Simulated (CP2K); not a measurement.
# Oxetane: bond lengths and angles

Oxetane (C₃H₆O), its geometry optimised with PBE in CP2K. Hydrogen atoms carry no label.

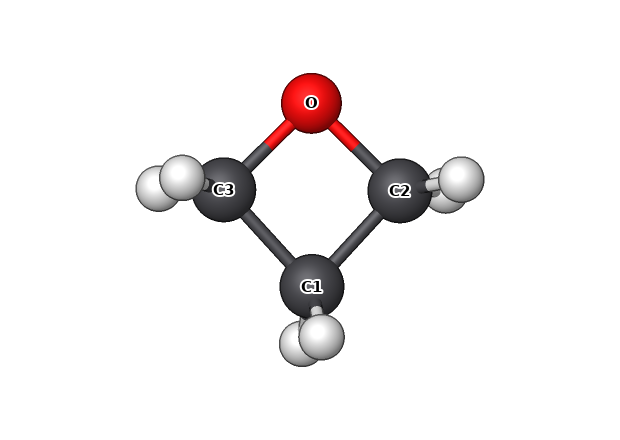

All atoms other than hydrogen lie in one plane, to within 0.01 Å. Among the bonds without hydrogen the shortest is a C–O bond with 1.465 Å, the longest a C–C bond with 1.542 Å.

| bond | length (Å) |
| --- | --- |
| C1–C2 | 1.542 |
| C1–C3 | 1.541 |
| C2–O | 1.465 |
| O–C3 | 1.467 |

| angle | degrees |
| --- | --- |
| C2–C1–C3 | 85.3 |
| C1–C2–O | 91.9 |
| C2–O–C3 | 90.9 |
| C1–C3–O | 91.8 |

The run (CP2K, relaxation, PBE, C3H6O, 10 atoms, basis TZV2P-MOLOPT) took 62 s on 2 threads of Arm Neoverse V2, shared host.
